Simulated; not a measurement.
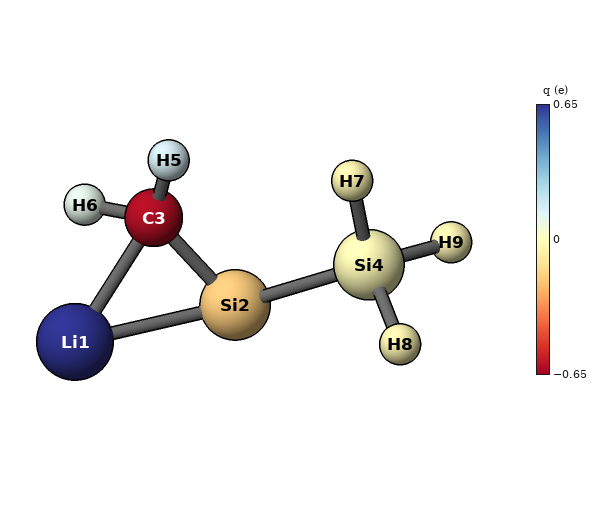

Atoms are coloured by their Mulliken charges. The computed structure is the end point of a PBE0-D4/def2-TZVP optimisation. No frequency run is at hand to confirm it as a minimum. Method: RKS PBE0-D4/def2-TZVP.

Which atom carries the highest charge (most positive or least negative)?

Li1 (0.65 e).

And the lowest?

C3 (−0.60 e).

List the Mulliken charges.

```csv
atom,value (e)
Li1,0.65
Si2,−0.17
C3,−0.60
Si4,−0.02
H5,0.15
H6,0.10
H7,−0.04
H8,−0.03
H9,−0.03
```

Mulliken values depend strongly on the basis set and can even reverse the polarity of a bond.

Cost: the PBE0-D4/def2-TZVP relaxation behind this (9 atoms in its input) took 2.1 min of wall time on 2 threads of Arm Neoverse V1. The host was shared, and the program was a development build.
